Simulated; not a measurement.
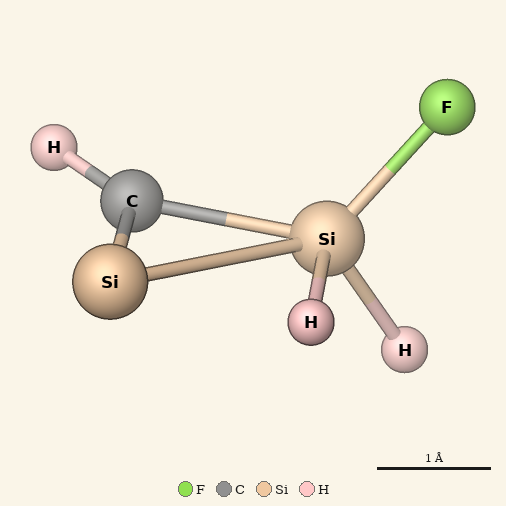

Atoms fade into the background with distance from the viewer. The computed structure is the end point of a PBE0-D4/def2-TZVP optimisation. No frequency run is at hand to confirm it as a minimum. Masses are those of the most abundant isotopes; constants are for the rigid equilibrium geometry.

Question: What kind of rotor is it, and what are its rotational constants in GHz?

Answer: An asymmetric top (C1): A = 12.6, B = 2.74, C = 2.59 GHz. Ray's parameter κ is −0.97, close to the prolate limit.

The PBE0-D4/def2-TZVP run behind this (7 atoms in its input) took 8.5 s (wall time) on 2 threads of AMD EPYC 9R45. The host was shared, and the program was a development build.
